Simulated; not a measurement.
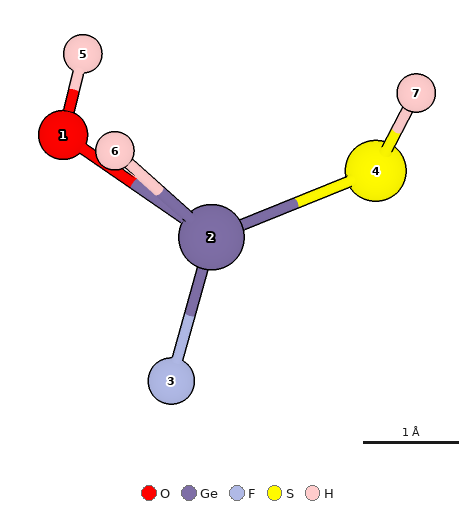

Figure 1. The starting structure (ball-and-stick view, seen at a tilt; atoms are numbered from 1 in the order of the input). Sticks mark near contacts. Bond lengths as drawn: F–Ge 1.74 Å, Ge–H 1.62 Å, Ge–O 1.95 Å, Ge–S 2.23 Å, H–O 0.97 Å and H–S 1.35 Å.

Run report: GeH3SOF, molecular dynamics (part 1 of 4)

The run: molecular dynamics of GeH3SOF. Method and program: RKS PBE0/def2-SVP.

It belongs to a series of runs on one base structure; here: dynamics from the highest image of the converged band. Figures and captions count atoms from 1; the log counts them from 0 in places.

### Output
```
Engine: dft, aarch64-unknown-linux-gnu
Functional definition: PBE0
  parameter a = 0.25
  parameter kappa = 0.804
  parameter beta = 0.06672455060314922
  exchange = (1 - a)*pbe_x(kappa = kappa, mu = beta*pi^2/3) + a*exact_x
  correlation = pbe_c(beta = beta)
954 factors; integrals over basis functions are off by at most 2.9e-4 eV
mean field evaluation 1: about -72130.2997 eV, gradient 5.8e1 eV
mean field evaluation 2: about -72099.1431 eV, gradient 1.3e2 eV
mean field evaluation 4: about -72136.1013 eV, gradient 1.1e1 eV
mean field evaluation 8: about -72136.3173 eV, gradient 1.9e-1 eV
mean field evaluation 16: about -72136.3174 eV, gradient 2.6e-5 eV
mean field -72136.31741701 eV, -2650.9607693231 hartree, gradient 2.6e-5 eV, S^2 0.000000; 0 other end points of the search recorded, 0 dependent functions left out
the calculation of the forces begins
reference -72136.31743917 eV, -2650.9607701374 hartree; 34, 34 occupied and 59, 59 virtual orbitals, 954 factors
md step     0: t =     0.00 fs  T =   300.0 K  F+E_penalty+E_count = -72136.31741701 eV  E_kin = 0.193890 eV  conserved = -72136.12352701 eV  (27 SCF iters)
these checks for a lower state are left out or cut short: starts, cluster_reference, orbital_swaps, neighbouring_geometries, increment
954 factors; integrals over basis functions are off by at most 2.9e-4 eV
mean field -72136.31241649 eV, -2650.9605855573 hartree, gradient 1.1e-5 eV, S^2 0.000000; 0 other end points of the search recorded, 0 dependent functions left out
the calculation of the forces begins
reference -72136.31243859 eV, -2650.9605863693 hartree; 34, 34 occupied and 59, 59 virtual orbitals, 954 factors
md step     1: t =     0.50 fs  T =   292.4 K  F+E_penalty+E_count = -72136.31241649 eV  E_kin = 0.188987 eV  conserved = -72136.12342964 eV  (31 SCF iters)
[... from here on the SCF iterations and repeated set-up lines of each step are left out, up to the last step ...]
md step     2: t =     1.00 fs  T =   273.3 K  F+E_penalty+E_count = -72136.29966447 eV  E_kin = 0.176640 eV  conserved = -72136.12302463 eV  (32 SCF iters)
md step     3: t =     1.50 fs  T =   252.4 K  F+E_penalty+E_count = -72136.28560952 eV  E_kin = 0.163100 eV  conserved = -72136.12250907 eV  (32 SCF iters)
md step     4: t =     2.00 fs  T =   241.4 K  F+E_penalty+E_count = -72136.27820166 eV  E_kin = 0.155994 eV  conserved = -72136.12220813 eV  (32 SCF iters)
md step     5: t =     2.50 fs  T =   247.1 K  F+E_penalty+E_count = -72136.28203997 eV  E_kin = 0.159725 eV  conserved = -72136.12231544 eV  (32 SCF iters)
md step     6: t =     3.00 fs  T =   267.4 K  F+E_penalty+E_count = -72136.29553603 eV  E_kin = 0.172824 eV  conserved = -72136.12271174 eV  (31 SCF iters)
md step     7: t =     3.50 fs  T =   293.3 K  F+E_penalty+E_count = -72136.31264821 eV  E_kin = 0.189568 eV  conserved = -72136.12308033 eV  (31 SCF iters)
md step     8: t =     4.00 fs  T =   316.3 K  F+E_penalty+E_count = -72136.32756997 eV  E_kin = 0.204393 eV  conserved = -72136.12317656 eV  (31 SCF iters)
md step     9: t =     4.50 fs  T =   333.5 K  F+E_penalty+E_count = -72136.33851410 eV  E_kin = 0.215551 eV  conserved = -72136.12296299 eV  (31 SCF iters)
md step    10: t =     5.00 fs  T =   349.6 K  F+E_penalty+E_count = -72136.34848548 eV  E_kin = 0.225933 eV  conserved = -72136.12255249 eV  (31 SCF iters)
md step    11: t =     5.50 fs  T =   373.8 K  F+E_penalty+E_count = -72136.36369907 eV  E_kin = 0.241606 eV  conserved = -72136.12209322 eV  (31 SCF iters)
md step    12: t =     6.00 fs  T =   417.2 K  F+E_penalty+E_count = -72136.39131145 eV  E_kin = 0.269610 eV  conserved = -72136.12170150 eV  (30 SCF iters)
md step    13: t =     6.50 fs  T =   489.1 K  F+E_penalty+E_count = -72136.43756132 eV  E_kin = 0.316108 eV  conserved = -72136.12145310 eV  (31 SCF iters)
md step    14: t =     7.00 fs  T =   595.9 K  F+E_penalty+E_count = -72136.50654292 eV  E_kin = 0.385129 eV  conserved = -72136.12141355 eV  (31 SCF iters)
md step    15: t =     7.50 fs  T =   738.9 K  F+E_penalty+E_count = -72136.59925218 eV  E_kin = 0.477567 eV  conserved = -72136.12168486 eV  (30 SCF iters)
md step    16: t =     8.00 fs  T =   912.5 K  F+E_penalty+E_count = -72136.71224462 eV  E_kin = 0.589774 eV  conserved = -72136.12247062 eV  (30 SCF iters)
md step    17: t =     8.50 fs  T =  1100.0 K  F+E_penalty+E_count = -72136.83506149 eV  E_kin = 0.710944 eV  conserved = -72136.12411730 eV  (27 SCF iters)
md step    18: t =     9.00 fs  T =  1267.4 K  F+E_penalty+E_count = -72136.94606430 eV  E_kin = 0.819098 eV  conserved = -72136.12696677 eV  (29 SCF iters)
md step    19: t =     9.50 fs  T =  1359.8 K  F+E_penalty+E_count = -72137.00942594 eV  E_kin = 0.878839 eV  conserved = -72136.13058664 eV  (30 SCF iters)
md step    20: t =    10.00 fs  T =  1319.0 K  F+E_penalty+E_count = -72136.98473594 eV  E_kin = 0.852475 eV  conserved = -72136.13226105 eV  (30 SCF iters)
md step    21: t =    10.50 fs  T =  1146.0 K  F+E_penalty+E_count = -72136.86795742 eV  E_kin = 0.740637 eV  conserved = -72136.12732010 eV  (30 SCF iters)
md step    22: t =    11.00 fs  T =   978.3 K  F+E_penalty+E_count = -72136.74919520 eV  E_kin = 0.632271 eV  conserved = -72136.11692441 eV  (30 SCF iters)
md step    23: t =    11.50 fs  T =  1029.7 K  F+E_penalty+E_count = -72136.77955142 eV  E_kin = 0.665483 eV  conserved = -72136.11406842 eV  (30 SCF iters)
md step    24: t =    12.00 fs  T =  1349.1 K  F+E_penalty+E_count = -72136.99611010 eV  E_kin = 0.871952 eV  conserved = -72136.12415825 eV  (30 SCF iters)
md step    25: t =    12.50 fs  T =  1736.4 K  F+E_penalty+E_count = -72137.25641399 eV  E_kin = 1.122253 eV  conserved = -72136.13416064 eV  (29 SCF iters)
md step    26: t =    13.00 fs  T =  1966.9 K  F+E_penalty+E_count = -72137.40698799 eV  E_kin = 1.271226 eV  conserved = -72136.13576169 eV  (30 SCF iters)
md step    27: t =    13.50 fs  T =  1973.6 K  F+E_penalty+E_count = -72137.40756359 eV  E_kin = 1.275521 eV  conserved = -72136.13204256 eV  (30 SCF iters)
md step    28: t =    14.00 fs  T =  1816.4 K  F+E_penalty+E_count = -72137.30145056 eV  E_kin = 1.173953 eV  conserved = -72136.12749750 eV  (30 SCF iters)
md step    29: t =    14.50 fs  T =  1590.5 K  F+E_penalty+E_count = -72137.15198890 eV  E_kin = 1.027970 eV  conserved = -72136.12401862 eV  (30 SCF iters)
md step    30: t =    15.00 fs  T =  1375.8 K  F+E_penalty+E_count = -72137.01097499 eV  E_kin = 0.889152 eV  conserved = -72136.12182322 eV  (30 SCF iters)
md step    31: t =    15.50 fs  T =  1225.2 K  F+E_penalty+E_count = -72136.91248002 eV  E_kin = 0.791856 eV  conserved = -72136.12062379 eV  (30 SCF iters)
md step    32: t =    16.00 fs  T =  1169.1 K  F+E_penalty+E_count = -72136.87569711 eV  E_kin = 0.755570 eV  conserved = -72136.12012665 eV  (30 SCF iters)
md step    33: t =    16.50 fs  T =  1220.2 K  F+E_penalty+E_count = -72136.90876431 eV  E_kin = 0.788597 eV  conserved = -72136.12016734 eV  (30 SCF iters)
md step    34: t =    17.00 fs  T =  1377.6 K  F+E_penalty+E_count = -72137.01105988 eV  E_kin = 0.890325 eV  conserved = -72136.12073487 eV  (31 SCF iters)
md step    35: t =    17.50 fs  T =  1626.8 K  F+E_penalty+E_count = -72137.17339068 eV  E_kin = 1.051404 eV  conserved = -72136.12198682 eV  (30 SCF iters)
md step    36: t =    18.00 fs  T =  1936.5 K  F+E_penalty+E_count = -72137.37582870 eV  E_kin = 1.251556 eV  conserved = -72136.12427248 eV  (27 SCF iters)
md step    37: t =    18.50 fs  T =  2251.3 K  F+E_penalty+E_count = -72137.58307256 eV  E_kin = 1.455006 eV  conserved = -72136.12806626 eV  (30 SCF iters)
md step    38: t =    19.00 fs  T =  2484.5 K  F+E_penalty+E_count = -72137.73913730 eV  E_kin = 1.605758 eV  conserved = -72136.13337957 eV  (30 SCF iters)
md step    39: t =    19.50 fs  T =  2527.8 K  F+E_penalty+E_count = -72137.77157647 eV  E_kin = 1.633693 eV  conserved = -72136.13788361 eV  (30 SCF iters)
md step    40: t =    20.00 fs  T =  2316.7 K  F+E_penalty+E_count = -72137.63221821 eV  E_kin = 1.497304 eV  conserved = -72136.13491384 eV  (29 SCF iters)
md step    41: t =    20.50 fs  T =  1965.8 K  F+E_penalty+E_count = -72137.39077866 eV  E_kin = 1.270491 eV  conserved = -72136.12028762 eV  (30 SCF iters)
md step    42: t =    21.00 fs  T =  1792.3 K  F+E_penalty+E_count = -72137.26778353 eV  E_kin = 1.158351 eV  conserved = -72136.10943233 eV  (29 SCF iters)
md step    43: t =    21.50 fs  T =  1998.8 K  F+E_penalty+E_count = -72137.41146087 eV  E_kin = 1.291841 eV  conserved = -72136.11961982 eV  (30 SCF iters)
md step    44: t =    22.00 fs  T =  2394.2 K  F+E_penalty+E_count = -72137.68225529 eV  E_kin = 1.547380 eV  conserved = -72136.13487521 eV  (30 SCF iters)
md step    45: t =    22.50 fs  T =  2651.4 K  F+E_penalty+E_count = -72137.85194639 eV  E_kin = 1.713614 eV  conserved = -72136.13833241 eV  (30 SCF iters)
md step    46: t =    23.00 fs  T =  2646.0 K  F+E_penalty+E_count = -72137.84364951 eV  E_kin = 1.710106 eV  conserved = -72136.13354333 eV  (30 SCF iters)
md step    47: t =    23.50 fs  T =  2446.7 K  F+E_penalty+E_count = -72137.70896247 eV  E_kin = 1.581274 eV  conserved = -72136.12768869 eV  (30 SCF iters)
md step    48: t =    24.00 fs  T =  2173.4 K  F+E_penalty+E_count = -72137.52821182 eV  E_kin = 1.404667 eV  conserved = -72136.12354445 eV  (30 SCF iters)
md step    49: t =    24.50 fs  T =  1921.4 K  F+E_penalty+E_count = -72137.36297553 eV  E_kin = 1.241779 eV  conserved = -72136.12119645 eV  (30 SCF iters)
md step    50: t =    25.00 fs  T =  1748.2 K  F+E_penalty+E_count = -72137.24991283 eV  E_kin = 1.129831 eV  conserved = -72136.12008202 eV  (30 SCF iters)
md step    51: t =    25.50 fs  T =  1682.4 K  F+E_penalty+E_count = -72137.20709440 eV  E_kin = 1.087356 eV  conserved = -72136.11973850 eV  (31 SCF iters)
md step    52: t =    26.00 fs  T =  1733.4 K  F+E_penalty+E_count = -72137.24025352 eV  E_kin = 1.120301 eV  conserved = -72136.11995288 eV  (30 SCF iters)
md step    53: t =    26.50 fs  T =  1895.5 K  F+E_penalty+E_count = -72137.34585057 eV  E_kin = 1.225083 eV  conserved = -72136.12076712 eV  (30 SCF iters)
md step    54: t =    27.00 fs  T =  2147.7 K  F+E_penalty+E_count = -72137.51054039 eV  E_kin = 1.388051 eV  conserved = -72136.12248891 eV  (30 SCF iters)
md step    55: t =    27.50 fs  T =  2446.7 K  F+E_penalty+E_count = -72137.70696087 eV  E_kin = 1.581288 eV  conserved = -72136.12567268 eV  (28 SCF iters)
md step    56: t =    28.00 fs  T =  2716.8 K  F+E_penalty+E_count = -72137.88668707 eV  E_kin = 1.755895 eV  conserved = -72136.13079172 eV  (30 SCF iters)
md step    57: t =    28.50 fs  T =  2846.6 K  F+E_penalty+E_count = -72137.97661280 eV  E_kin = 1.839739 eV  conserved = -72136.13687381 eV  (30 SCF iters)
md step    58: t =    29.00 fs  T =  2725.3 K  F+E_penalty+E_count = -72137.90014978 eV  E_kin = 1.761341 eV  conserved = -72136.13880838 eV  (30 SCF iters)
md step    59: t =    29.50 fs  T =  2364.0 K  F+E_penalty+E_count = -72137.65650477 eV  E_kin = 1.527880 eV  conserved = -72136.12862443 eV  (30 SCF iters)
md step    60: t =    30.00 fs  T =  2020.3 K  F+E_penalty+E_count = -72137.41759007 eV  E_kin = 1.305749 eV  conserved = -72136.11184142 eV  (30 SCF iters)
md step    61: t =    30.50 fs  T =  2026.4 K  F+E_penalty+E_count = -72137.42215805 eV  E_kin = 1.309690 eV  conserved = -72136.11246786 eV  (29 SCF iters)
md step    62: t =    31.00 fs  T =  2371.6 K  F+E_penalty+E_count = -72137.66211091 eV  E_kin = 1.532790 eV  conserved = -72136.12932086 eV  (29 SCF iters)
md step    63: t =    31.50 fs  T =  2719.7 K  F+E_penalty+E_count = -72137.89639007 eV  E_kin = 1.757734 eV  conserved = -72136.13865566 eV  (30 SCF iters)
md step    64: t =    32.00 fs  T =  2827.5 K  F+E_penalty+E_count = -72137.96371429 eV  E_kin = 1.827409 eV  conserved = -72136.13630543 eV  (30 SCF iters)
md step    65: t =    32.50 fs  T =  2693.9 K  F+E_penalty+E_count = -72137.87129837 eV  E_kin = 1.741077 eV  conserved = -72136.13022129 eV  (30 SCF iters)
md step    66: t =    33.00 fs  T =  2431.1 K  F+E_penalty+E_count = -72137.69642527 eV  E_kin = 1.571243 eV  conserved = -72136.12518186 eV  (30 SCF iters)
md step    67: t =    33.50 fs  T =  2149.6 K  F+E_penalty+E_count = -72137.51133763 eV  E_kin = 1.389267 eV  conserved = -72136.12207054 eV  (30 SCF iters)
md step    68: t =    34.00 fs  T =  1923.3 K  F+E_penalty+E_count = -72137.36345486 eV  E_kin = 1.243014 eV  conserved = -72136.12044068 eV  (30 SCF iters)
md step    69: t =    34.50 fs  T =  1793.2 K  F+E_penalty+E_count = -72137.27869573 eV  E_kin = 1.158936 eV  conserved = -72136.11975964 eV  (31 SCF iters)
md step    70: t =    35.00 fs  T =  1777.1 K  F+E_penalty+E_count = -72137.26823600 eV  E_kin = 1.148524 eV  conserved = -72136.11971240 eV  (31 SCF iters)
md step    71: t =    35.50 fs  T =  1876.3 K  F+E_penalty+E_count = -72137.33289065 eV  E_kin = 1.212665 eV  conserved = -72136.12022548 eV  (31 SCF iters)
md step    72: t =    36.00 fs  T =  2077.6 K  F+E_penalty+E_count = -72137.46420689 eV  E_kin = 1.342738 eV  conserved = -72136.12146855 eV  (30 SCF iters)
md step    73: t =    36.50 fs  T =  2349.2 K  F+E_penalty+E_count = -72137.64214750 eV  E_kin = 1.518276 eV  conserved = -72136.12387120 eV  (30 SCF iters)
md step    74: t =    37.00 fs  T =  2632.5 K  F+E_penalty+E_count = -72137.82940906 eV  E_kin = 1.701389 eV  conserved = -72136.12802027 eV  (28 SCF iters)
md step    75: t =    37.50 fs  T =  2833.0 K  F+E_penalty+E_count = -72137.96490028 eV  E_kin = 1.830971 eV  conserved = -72136.13392931 eV  (30 SCF iters)
md step    76: t =    38.00 fs  T =  2831.7 K  F+E_penalty+E_count = -72137.96896182 eV  E_kin = 1.830121 eV  conserved = -72136.13884102 eV  (30 SCF iters)
md step    77: t =    38.50 fs  T =  2563.3 K  F+E_penalty+E_count = -72137.79175373 eV  E_kin = 1.656649 eV  conserved = -72136.13510516 eV  (30 SCF iters)
md step    78: t =    39.00 fs  T =  2168.0 K  F+E_penalty+E_count = -72137.51993447 eV  E_kin = 1.401156 eV  conserved = -72136.11877877 eV  (30 SCF iters)
md step    79: t =    39.50 fs  T =  1999.2 K  F+E_penalty+E_count = -72137.40065681 eV  E_kin = 1.292066 eV  conserved = -72136.10859088 eV  (30 SCF iters)
md step    80: t =    40.00 fs  T =  2246.7 K  F+E_penalty+E_count = -72137.57350871 eV  E_kin = 1.452057 eV  conserved = -72136.12145150 eV  (30 SCF iters)
md step    81: t =    40.50 fs  T =  2666.3 K  F+E_penalty+E_count = -72137.86027098 eV  E_kin = 1.723240 eV  conserved = -72136.13703070 eV  (30 SCF iters)
md step    82: t =    41.00 fs  T =  2911.2 K  F+E_penalty+E_count = -72138.02066982 eV  E_kin = 1.881504 eV  conserved = -72136.13916624 eV  (30 SCF iters)
md step    83: t =    41.50 fs  T =  2875.0 K  F+E_penalty+E_count = -72137.99158136 eV  E_kin = 1.858125 eV  conserved = -72136.13345636 eV  (30 SCF iters)
md step    84: t =    42.00 fs  T =  2645.3 K  F+E_penalty+E_count = -72137.83698703 eV  E_kin = 1.709657 eV  conserved = -72136.12732987 eV  (30 SCF iters)
md step    85: t =    42.50 fs  T =  2349.2 K  F+E_penalty+E_count = -72137.64149908 eV  E_kin = 1.518298 eV  conserved = -72136.12320093 eV  (30 SCF iters)
md step    86: t =    43.00 fs  T =  2082.3 K  F+E_penalty+E_count = -72137.46673562 eV  E_kin = 1.345811 eV  conserved = -72136.12092449 eV  (30 SCF iters)
md step    87: t =    43.50 fs  T =  1900.8 K  F+E_penalty+E_count = -72137.34837915 eV  E_kin = 1.228514 eV  conserved = -72136.11986494 eV  (30 SCF iters)
md step    88: t =    44.00 fs  T =  1832.1 K  F+E_penalty+E_count = -72137.30364796 eV  E_kin = 1.184084 eV  conserved = -72136.11956432 eV  (31 SCF iters)
md step    89: t =    44.50 fs  T =  1884.1 K  F+E_penalty+E_count = -72137.33753821 eV  E_kin = 1.217693 eV  conserved = -72136.11984506 eV  (31 SCF iters)
md step    90: t =    45.00 fs  T =  2049.4 K  F+E_penalty+E_count = -72137.44536731 eV  E_kin = 1.324558 eV  conserved = -72136.12080893 eV  (31 SCF iters)
md step    91: t =    45.50 fs  T =  2303.1 K  F+E_penalty+E_count = -72137.61136724 eV  E_kin = 1.488522 eV  conserved = -72136.12284499 eV  (30 SCF iters)
md step    92: t =    46.00 fs  T =  2594.5 K  F+E_penalty+E_count = -72137.80337436 eV  E_kin = 1.676808 eV  conserved = -72136.12656663 eV  (30 SCF iters)
md step    93: t =    46.50 fs  T =  2836.2 K  F+E_penalty+E_count = -72137.96534268 eV  E_kin = 1.833061 eV  conserved = -72136.13228161 eV  (28 SCF iters)
md step    94: t =    47.00 fs  T =  2907.2 K  F+E_penalty+E_count = -72138.01714288 eV  E_kin = 1.878955 eV  conserved = -72136.13818830 eV  (30 SCF iters)
md step    95: t =    47.50 fs  T =  2709.2 K  F+E_penalty+E_count = -72137.88869245 eV  E_kin = 1.750971 eV  conserved = -72136.13772139 eV  (30 SCF iters)
md step    96: t =    48.00 fs  T =  2309.4 K  F+E_penalty+E_count = -72137.61659970 eV  E_kin = 1.492541 eV  conserved = -72136.12405832 eV  (30 SCF iters)
md step    97: t =    48.50 fs  T =  2022.1 K  F+E_penalty+E_count = -72137.41625824 eV  E_kin = 1.306898 eV  conserved = -72136.10936060 eV  (30 SCF iters)
md step    98: t =    49.00 fs  T =  2128.8 K  F+E_penalty+E_count = -72137.49212037 eV  E_kin = 1.375831 eV  conserved = -72136.11628970 eV  (30 SCF iters)
md step    99: t =    49.50 fs  T =  2501.9 K  F+E_penalty+E_count = -72137.75024224 eV  E_kin = 1.617000 eV  conserved = -72136.13324241 eV  (30 SCF iters)
md step   100: t =    50.00 fs  T =  2788.3 K  F+E_penalty+E_count = -72137.94103173 eV  E_kin = 1.802077 eV  conserved = -72136.13895480 eV  (30 SCF iters)
md step   101: t =    50.50 fs  T =  2811.5 K  F+E_penalty+E_count = -72137.95189218 eV  E_kin = 1.817103 eV  conserved = -72136.13478965 eV  (30 SCF iters)
md step   102: t =    51.00 fs  T =  2617.4 K  F+E_penalty+E_count = -72137.82033540 eV  E_kin = 1.691619 eV  conserved = -72136.12871627 eV  (30 SCF iters)
md step   103: t =    51.50 fs  T =  2325.4 K  F+E_penalty+E_count = -72137.62709461 eV  E_kin = 1.502882 eV  conserved = -72136.12421211 eV  (30 SCF iters)
md step   104: t =    52.00 fs  T =  2036.9 K  F+E_penalty+E_count = -72137.43801695 eV  E_kin = 1.316452 eV  conserved = -72136.12156507 eV  (30 SCF iters)
md step   105: t =    52.50 fs  T =  1816.1 K  F+E_penalty+E_count = -72137.29396892 eV  E_kin = 1.173747 eV  conserved = -72136.12022219 eV  (30 SCF iters)
md step   106: t =    53.00 fs  T =  1697.1 K  F+E_penalty+E_count = -72137.21651047 eV  E_kin = 1.096813 eV  conserved = -72136.11969752 eV  (31 SCF iters)
md step   107: t =    53.50 fs  T =  1693.6 K  F+E_penalty+E_count = -72137.21430710 eV  E_kin = 1.094561 eV  conserved = -72136.11974560 eV  (30 SCF iters)
md step   108: t =    54.00 fs  T =  1804.4 K  F+E_penalty+E_count = -72137.28657186 eV  E_kin = 1.166205 eV  conserved = -72136.12036661 eV  (31 SCF iters)
md step   109: t =    54.50 fs  T =  2013.4 K  F+E_penalty+E_count = -72137.42308375 eV  E_kin = 1.301271 eV  conserved = -72136.12181306 eV  (30 SCF iters)
md step   110: t =    55.00 fs  T =  2283.9 K  F+E_penalty+E_count = -72137.60068010 eV  E_kin = 1.476081 eV  conserved = -72136.12459939 eV  (30 SCF iters)
md step   111: t =    55.50 fs  T =  2548.7 K  F+E_penalty+E_count = -72137.77653266 eV  E_kin = 1.647219 eV  conserved = -72136.12931394 eV  (30 SCF iters)
md step   112: t =    56.00 fs  T =  2702.5 K  F+E_penalty+E_count = -72137.88225490 eV  E_kin = 1.746649 eV  conserved = -72136.13560579 eV  (28 SCF iters)
```

The PBE0/def2-SVP dynamics run behind this (7 atoms in its input) needed 5.9 min on 2 threads of Arm Neoverse V2, with a peak memory of 0.2 GiB. Launch command: `dft run input.yaml --threads 2 --pin off --max-ram 3072MiB --backend cpu --events-out ev --progress --plain --runs-dir out`. The host was shared with other jobs. The program was a development build.
